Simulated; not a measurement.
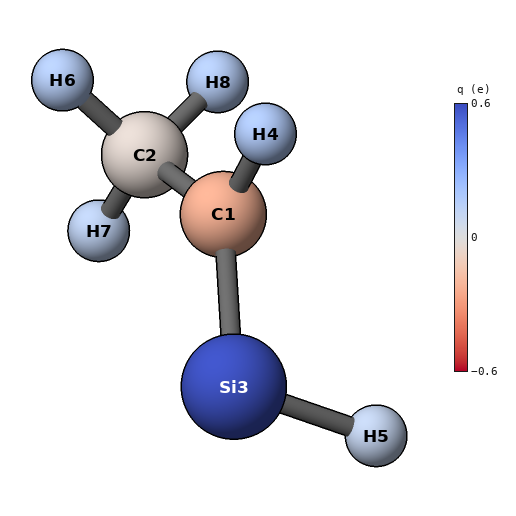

Atoms are coloured by their Mulliken charges. The species has charge +1 and is a spin singlet. Computed geometry: PBE-D4/def2-SVP optimisation. No frequency run is at hand to confirm it as a minimum. Properties computed with RKS PBE-D4/def2-SVP.

> Which atom carries the highest charge (most positive or least negative)?

Si3 (0.57 e).

> And the lowest?

C1 (−0.22 e).

List the Mulliken charges.

```csv
atom,value (e)
C1,−0.22
C2,−0.03
Si3,0.57
H4,0.17
H5,0.10
H6,0.15
H7,0.11
H8,0.15
```

Mulliken values depend strongly on the basis set and can even reverse the polarity of a bond.

The run behind this (8 atoms in its input) took 13 s of wall time on 2 threads of AMD EPYC 9B45. The host was shared with other jobs. The program was a development build.
